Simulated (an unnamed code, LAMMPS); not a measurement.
# An extra electron or hole in a frame of amorphous polythiophene (as short chains C22S5H16) from 500 K (86 atoms), part 2 of 4

Aim: add and remove one electron in a frame of amorphous polythiophene (as short chains C22S5H16) from 500 K (86 atoms), with atoms held and relaxed, and read trapping energy and localisation.

unnamed code; Kohn-Sham DFT, PBE+D4, PAW (set soft_2), plane waves.

The cell: 44 C, 10 S and 32 H. The network of contacts between molecules at the start is that of the classical potential that made the cell. Sampling is at Γ alone, for a cell whose shortest periodic width is 11 Å.

So far. Step 2 (Single point at the start): The r.m.s. force at the start is 1.2 eV/Å. Step 3 (Relaxation): The relaxation converged after 17 steps, 5.62 eV below its start, with a largest force component of 0.041 eV/Å.

### Step 4. Single point at the relaxed geometry

The electronic structure is read at the final geometry, in a run of its own.

The input, input.yaml:

```yaml
crystal:
  lattice:
    - [10.82419, 0.0, 0.0]
    - [0.0, 10.82419, 0.0]
    - [0.0, 0.0, 10.82419]
  atoms:
    - { symbol: C, position: [0.4346, 0.79412, 0.25415] }
    - { symbol: C, position: [0.35367, 0.71791, 0.17231] }
    - { symbol: C, position: [0.30939, 0.60007, 0.19214] }
    - { symbol: C, position: [0.23382, 0.55526, 0.09539] }
    - { symbol: C, position: [0.21959, 0.63891, 0.99951] }
    - { symbol: S, position: [0.30169, 0.77355, 0.03144] }
    [... 74 atom lines left out ...]
    - { symbol: H, position: [0.49633, 0.05443, 0.80756] }
    - { symbol: H, position: [0.19869, 0.90111, 0.51119] }
    - { symbol: H, position: [0.10472, 0.09709, 0.40178] }
    - { symbol: H, position: [0.20704, 0.33576, 0.34528] }
    - { symbol: H, position: [0.13663, 0.37478, 0.48855] }
    - { symbol: H, position: [0.29727, 0.39881, 0.4666] }
kpoints:
  mp_grid: { grid: [1, 1, 1] }
hamiltonian:
  xc: pbe
  dispersion: d4
scf:
  occupations: { method: fermi_dirac, width: 0.05 }
output:
  forces: true
  stress: true
  populations: true
  dos:
    method: { smearing: { sigma: 0.1 } }
    de: 0.1
    projected: { site_lists: { C: [C], H: [H], S: [S] } }
  eigenvalues: true
  write_density: true
  write_potential: true
  volumetric_format: npy
```

Command:

```sh
dft run input.yaml --threads 4 --pin off --max-ram 8192MiB --backend cpu --events-out ev --progress --plain --runs-dir out
```

Numbers of over 12 decimals in the logs are rounded to 6 here.

The log of the run:

```text
[...]
Crystal: 86 atoms, lattice volume = 1268.196 Å³
Basis set: ecut = 420 eV, 24837 PW (Γ), exchange–correlation on 150×150×150 points (8 copies of the dense FFT grid, shifted against one another)
Bands: 220, of which v1, the nominal top of the filled ones, is band 134 counted from 1 (133 counted from 0)
Symmetry: 1 space group operations
[...]
k-points: 1
[...]
SCF iter   1: F=—  HF=-20573.514567 eV  |F-HF|=—  |Δ(HF+E_count)|=         —  Δρ=5.99e-3  dr2=9.71e-1  ethr=1.77e-3  ⟨swp⟩=6.0  Hψ=1026  notcnv=0  defer=34
[...]
SCF iter  10: F=-20573.285050 eV  HF=-20573.285050 eV  |F-HF|=1.85e-8  |Δ(HF+E_count)|=   1.13e-7  Δρ=1.21e-6  dr2=3.64e-8  ethr=3.73e-11  ⟨swp⟩=20.0  Hψ=2089  notcnv=0
SCF 1 converged in 10 iterations: F = -20573.285050 eV  dr2 = 3.64e-8
[...]
WARN: The input density's exchange-correlation potential varies sharply where the density is thin. Do not read a vacuum level from v_tot or v_xc, or from such a field of the output density. On a cell that repeats whose density bears no net charge and no dipole along the vacuum's axis use v_es (v_loc + v_h of the components); [...]
SCF converged after 10 iterations
Free energy (F): -20573.285050 eV
[...]
Internal energy: -20573.285049 eV  (E = F + TS)
E sigma→0 (E₀):  -20573.285049 eV
Entropy (-TS):   -0.000001 eV (-0.000 meV/atom)
Fermi energy:    1.810368 eV
[...]
--- Forces (eV/Å), atoms counted from 1 ---
  atom   1  C     -0.00490870     0.00001289    -0.00635179
  atom   2  C      0.00100421    -0.01134853     0.00634173
  atom   3  C     -0.00487250     0.01362636     0.00431318
  atom   4  C      0.00773551     0.00735383    -0.02041487
  atom   5  C      0.00974757     0.01723839     0.01215487
  atom   6  S     -0.02455029    -0.03895923     0.00087542
  atom   7  C      0.00437835     0.00949686     0.01238196
  atom   8  C     -0.00008785    -0.00510368     0.00076876
  atom   9  C      0.00234865     0.00528725    -0.00180144
  atom  10  C     -0.00442407     0.00193170    -0.00183633
  atom  11  S     -0.00368771    -0.00488376    -0.00360846
  atom  12  C      0.00062680     0.00096975     0.00641675
  atom  13  C     -0.00096948    -0.00137854    -0.00618840
  atom  14  C      0.00179728     0.00348968     0.00218668
[...]
atom  85  H     -0.00603666     0.00308173     0.00556948
  atom  86  H      0.00374945     0.00273760    -0.00064085
  max |Σ_I F_I| component: 4.15e-5 eV/Å
--- Stress (GPa, compression-positive) ---
       -0.391344       0.003883       0.017030
        0.003883      -0.362384      -0.017371
        0.017030      -0.017371      -0.390186
  P = ⅓ Tr σ = -0.3813 GPa (-3.813 kbar)
--- Band table (eV) ---
[...]
--- Löwdin populations: 86 sites ---
  site symbol       q [e]
     0      C      4.4593
     1      C      4.0914
     2      C      4.1682
[...]
85      H      0.8015
  spilling = 0.012855 (of n_electrons = 268.000000)
```

It took 14 s on 4 threads of Intel Xeon at 2.80GHz (Skylake/Cascade Lake), shared host; peak memory 1.2 GiB.

The program notes that the exchange-correlation potential is rough where the density is thin.

Read from the output:

* free energy: -20573.2850 eV
* free energy per atom: -239.2242 eV/atom
* SCF cycles: 10
* pressure: -0.3813 GPa
* r.m.s. force component: 0.00888 eV/Å
* longest force: 0.04606 eV/Å
* Fermi energy: 1.81 eV
* gap (highest filled to lowest empty level): 1.592 eV
* spilling of the projection: 0.01286

Löwdin charges by element and coordination (they lack the spilled electrons, 0.040 e an atom on average):

```tsv
element	coordination	atoms	mean charge (e)	spread	least	most
C	all	44	-0.160	0.0987	-0.459	-0.0834
C	3	40	-0.130	0.0316	-0.173	-0.0834
C	4	4	-0.457	0.0014	-0.459	-0.456
H	all	32	0.205	0.0045	0.197	0.215
S	all	10	0.393	0.0096	0.375	0.408
```

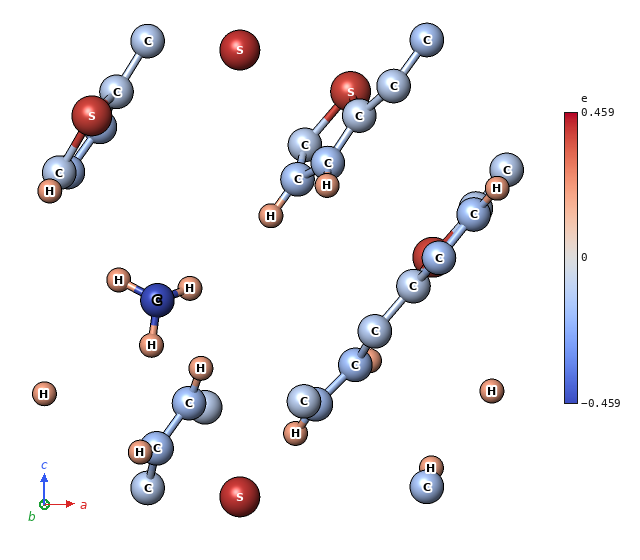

Atoms coloured by Löwdin charge. Drawn is a slice 5 Å thick, seen along the normal of the ac plane. Bonds to atoms that aren't drawn are left out.

States in the cell by windows of 1 eV, zero at the Fermi level; the larger projections on atomic orbitals stand beside the total:

```tsv
from (eV)	to (eV)	total	C p	S p	H s	C s	S s
-18	-17	0.5	0.1	0.0	0.0	0.2	0.1
-17	-16	4.0	0.8	0.3	0.1	2.6	0.0
-16	-15	11.6	3.0	0.4	1.0	6.1	0.9
-15	-14	20.4	5.9	0.2	1.5	7.7	4.9
-14	-13	7.4	2.4	0.2	0.8	3.0	1.0
-13	-12	4.5	1.7	0.1	0.6	2.1	0.1
-12	-11	8.0	4.5	0.1	0.6	2.1	0.5
-11	-10	8.4	4.3	0.4	1.1	2.2	0.1
-10	-9	27.6	14.1	3.4	3.7	3.5	2.3
-9	-8	7.5	4.6	0.9	1.0	0.8	0.0
-8	-7	13.0	9.2	0.8	2.0	0.5	0.3
-7	-6	40.6	28.5	3.8	6.2	0.9	0.6
-6	-5	34.7	23.4	5.9	4.4	0.2	0.4
-5	-4	20.4	6.9	10.5	1.5	0.3	1.2
-4	-3	9.3	7.7	1.4	0.2	0.0	0.0
-3	-2	22.6	12.2	10.0	0.2	0.0	0.0
-2	-1	4.1	3.6	0.4	0.1	0.0	0.0
-1	0	3.9	3.7	0.1	0.1	0.0	0.0
0	1	3.1	2.3	0.7	0.0	0.0	0.0
1	2	6.0	4.5	1.0	0.1	0.0	0.0
2	3	19.7	7.9	4.7	1.8	1.5	0.1
3	4	29.0	11.0	4.8	2.6	2.5	0.4
4	5	32.5	12.5	2.3	3.2	2.1	0.8
```

Between -20 and -18 eV lie 20 more states.

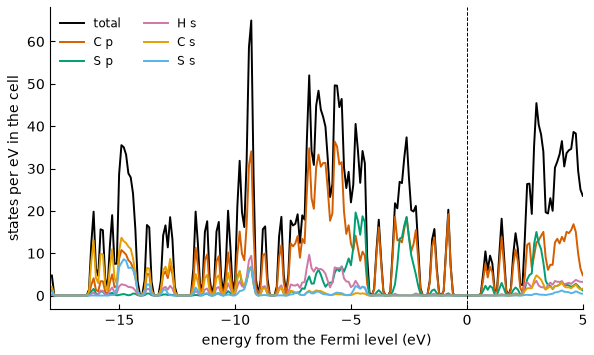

Total and projected density of states, with the broadening of the input.

The levels nearest the highest filled one (over half full), pooled over k-points and spins:

```tsv
level less the highest filled one (eV)	occupation
-1.42	2
-1.35	2
-0.685	2
-0.580	2
-0.0254	2
0	2
1.59	0
1.84	0
2.26	0
2.34	0
2.84	0
2.97	0
```

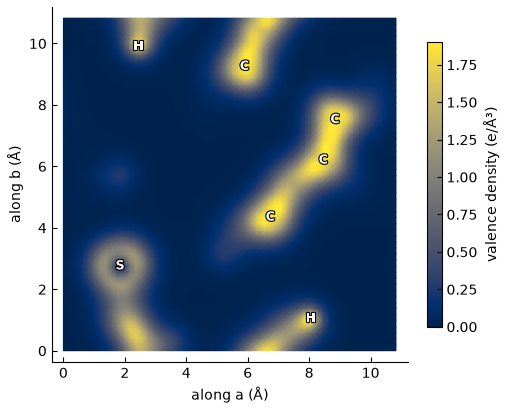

Valence density in the ab plane at fractional z = 0.202, with atoms of C and H and S within 0.2 Å of it. It is the smooth field of the valence electrons, not physical close to the nuclei. The map starts off the cell's origin, so that atoms lie inside it.

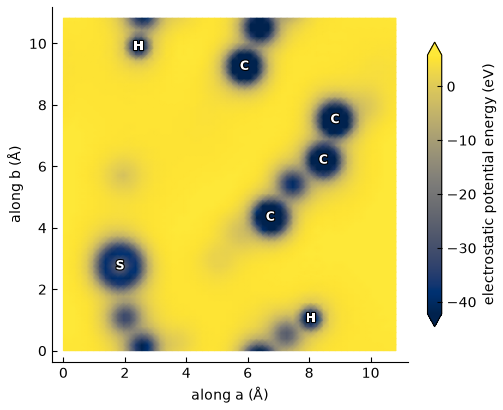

Electrostatic potential energy in the ab plane at fractional z = 0.202, with atoms of C and H and S within 0.2 Å of it. With pseudopotentials it is smooth inside the atoms' cores, unlike the true potential. The map starts off the cell's origin, so that atoms lie inside it.

Filled and empty levels are parted by 1.59 eV (at Γ alone); a semilocal functional tends to put such gaps too low. It is the spacing of short capped chains, not of the long polymer. In a disordered cell it changes from sample to sample, and tail or defect levels can set it. Mean Löwdin charges: C -0.16, H +0.20, S +0.39 e (they miss 1.3 % of the electrons, so they add up to more than the cell's charge). The largest share in the top eV of filled states is C p (92 % of the projected weight), and in the lowest eV of empty states C p (77 % of the projected weight).

### Step 5. An extra electron, atoms held

The electron count changes by one with the atoms held: a vertical process, on a uniform background, with spin and a narrow Fermi–Dirac smearing. Its energy against the neutral cell hangs on the program's zero of potential.

input.yaml, the sections that differ from step 4:

```yaml
crystal:
  lattice:
    - [10.82419, 0.0, 0.0]
    - [0.0, 10.82419, 0.0]
    - [0.0, 0.0, 10.82419]
  atoms:
    [... the 86 atom lines of step 4 ...]
total_charge: -1
scf:
  occupations: { method: fermi_dirac, width: 0.01 }
  lower_state_search: "off"
magnetization:
  spin_polarized: true
  initial_magnetization: 1
# kpoints, hamiltonian, output: as in step 4
```

The log of the run:

```text
[...]
Crystal: 86 atoms, lattice volume = 1268.196 Å³
Basis set: ecut = 420 eV, 24837 PW (Γ), exchange–correlation on 150×150×150 points (8 copies of the dense FFT grid, shifted against one another)
Bands: 221, of which v1, the nominal top of the filled ones, is band 135 counted from 1 (134 counted from 0)
Symmetry: 1 space group operations
[...]
k-points: 1
[...]
Starting moments: Σ|m| = 1 μB on 86 of 86 sites
[...]
SCF iter   1: F=—  HF=-20620.494448 eV  |F-HF|=—  |Δ(HF+E_count)|=         —  Δρ=4.88e-2 (↑4.82e-2 ↓4.88e-2)  dr2=1.63e2  dr2_m=2.03e-2  M=1.000 μB ∫|m|=1.017 μB  β_m=1.00  ethr=3.10e-3  ⟨swp⟩=6.0  Hψ=2048  notcnv=0  defer=52
[...]
spin=Collinear: Resta preconditioning applied to the charge; magnetization (m = ρ↑ − ρ↓) channel mixes plain (no charge-response kernel on spin).
SCF iter   2: F=—  HF=-20585.099940 eV  |F-HF|=—  |Δ(HF+E_count)|=         —  Δρ=2.87e-2 (↑2.87e-2 ↓2.87e-2)  dr2=4.36e1  dr2_m=2.99e-3  M=0.974 μB ∫|m|=1.064 μB  β_m=0.30  ethr=3.10e-3  ⟨swp⟩=3.0  Hψ=801  notcnv=0  defer=162
[...]
SCF iter   8: F=—  HF=-20570.746899 eV  |F-HF|=—  |Δ(HF+E_count)|=   3.69e-3  Δρ=2.26e-4 (↑2.26e-4 ↓2.25e-4)  dr2=1.10e-3  dr2_m=3.91e-4  M=0.979 μB ∫|m|=1.132 μB  β_m=0.30  ethr=2.15e-6  ⟨swp⟩=2.0  Hψ=432  notcnv=0  defer=162
[...]
spin-set hold released at iteration 8 (site moments contracting): the magnetisation degrees of freedom join the quasi-Newton model from the next iteration; the mixer history was flushed
SCF iter   9: F=—  HF=-20570.747201 eV  |F-HF|=—  |Δ(HF+E_count)|=   3.02e-4  Δρ=1.75e-4 (↑1.75e-4 ↓1.70e-4)  dr2=5.48e-4  dr2_m=2.59e-4  M=0.980 μB ∫|m|=1.141 μB  β_m=0.65  ethr=4.09e-7  ⟨swp⟩=3.0  Hψ=489  notcnv=0  defer=162
[...]
SCF iter  17: F=-20570.746606 eV  HF=-20570.746606 eV  |F-HF|=1.01e-9  |Δ(HF+E_count)|=  9.31e-10  Δρ=1.67e-7 (↑1.56e-7 ↓1.67e-7)  dr2=1.33e-9  dr2_m=1.52e-10  M=0.986 μB ∫|m|=1.195 μB  ethr=1.52e-12  ⟨swp⟩=5.0  Hψ=2012  notcnv=0
SCF 1 converged in 17 iterations: F = -20570.746606 eV  dr2 = 1.33e-9
[...]
SCF converged after 17 iterations
Magnetization: 0.9856 μB (134.9928 up, 134.0072 down)
Absolute magnetization: 1.1947 μB (∫|ρ↑−ρ↓|, with the PAW one-centre terms)
[...]
Per-site moments (μB) at R_I (Å): [(-0.000248101, 0.452644), (0.012921, 0.569004), (-0.00198709, 0.449099), (0.00719227, 0.449230), (-0.00145785, 0.571671), [...]
Free energy (F): -20570.746606 eV
[...]
Internal energy: -20570.745753 eV  (E = F + TS)
E sigma→0 (E₀):  -20570.746179 eV
Entropy (-TS):   -0.000853 eV (-0.010 meV/atom)
Fermi energy:    2.705488 eV
[...]
--- Forces (eV/Å), atoms counted from 1 ---
  atom   1  C     -0.04376311    -0.03519857    -0.01906821
  atom   2  C      0.05756242    -0.06325664     0.13092074
  atom   3  C      0.01198934     0.06067677    -0.01216387
  atom   4  C      0.00235305    -0.08446216     0.07135473
  atom   5  C     -0.14944333     0.01683884    -0.21863513
  atom   6  S     -0.00703617     0.03608037    -0.03835969
  atom   7  C      0.18569189     0.10091006     0.23848569
  atom   8  C     -0.06640004     0.02831221    -0.12581762
  atom   9  C      0.06691200     0.26221348     0.04779408
  atom  10  C     -0.24144239    -0.32881400    -0.27831365
  atom  11  S     -0.01167300    -0.17916788     0.09694504
  atom  12  C      0.25748657     0.28865970     0.31443374
  atom  13  C     -0.09288080    -0.25898163    -0.10817986
  atom  14  C      0.12651654    -0.06737415     0.20912802
[...]
atom  85  H     -0.02033711     0.01459200     0.00538156
  atom  86  H      0.00259437     0.00035828    -0.00839537
  max |Σ_I F_I| component: 7.68e-6 eV/Å
--- Stress (GPa, compression-positive) ---
       -0.498133       0.034921       0.149276
        0.034921      -0.237020       0.055223
        0.149275       0.055222      -0.367973
  P = ⅓ Tr σ = -0.3677 GPa (-3.677 kbar)
--- Band table (eV) ---
[...]
--- Löwdin populations: 86 sites ---
  site symbol       q [e]    m [muB]
     0      C      4.4622    -0.0014
     1      C      4.1089     0.0326
     2      C      4.1750    -0.0097
[...]
85      H      0.8033     0.0001
  spilling = 0.012838 (of n_electrons = 269.000000)
```

Run time: 32 s. Hardware: 4 threads; peak memory 1.9 GiB; 1.9 min of CPU time.

An extra electron, atoms held: the energy stands 2.54 eV above that of the reference, with a moment of 0.99 μB.

The levels nearest the highest filled one (over half full), pooled over k-points and spins:

```tsv
level less the highest filled one (eV)	occupation
-1.56	1
-1.56	1
-1.49	1
0	0.993
0.0985	0.007
0.249	0
0.34	0
0.642	0
```

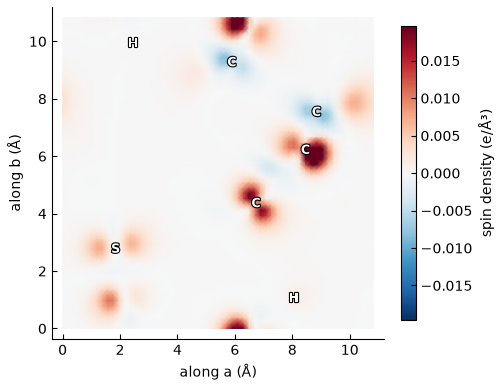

Spin density in the ab plane at fractional z = 0.202, with atoms of C and H and S within 0.2 Å of it. The map starts off the cell's origin, so that atoms lie inside it.

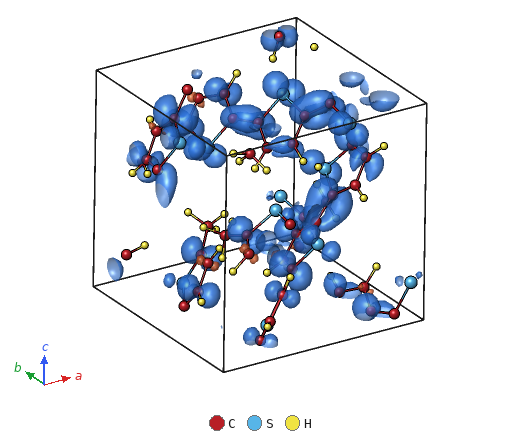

Surfaces of spin density = ±0.0058 e/Å³, which hold about 50 % of the integral of its size. The two colours are the two signs. Bonds to atoms that aren't drawn are left out.

[end of part 2 of 4]

[Logs are printed without paths, hosts, clocks, repeated set-up lines and the standing remarks that a program may print on its own settings, such as how far it seeks lower states.]

[Hosts, paths, dates, database ids (printed as entryN), source tags and the programs' standing remarks are cut or masked in the printed files.]
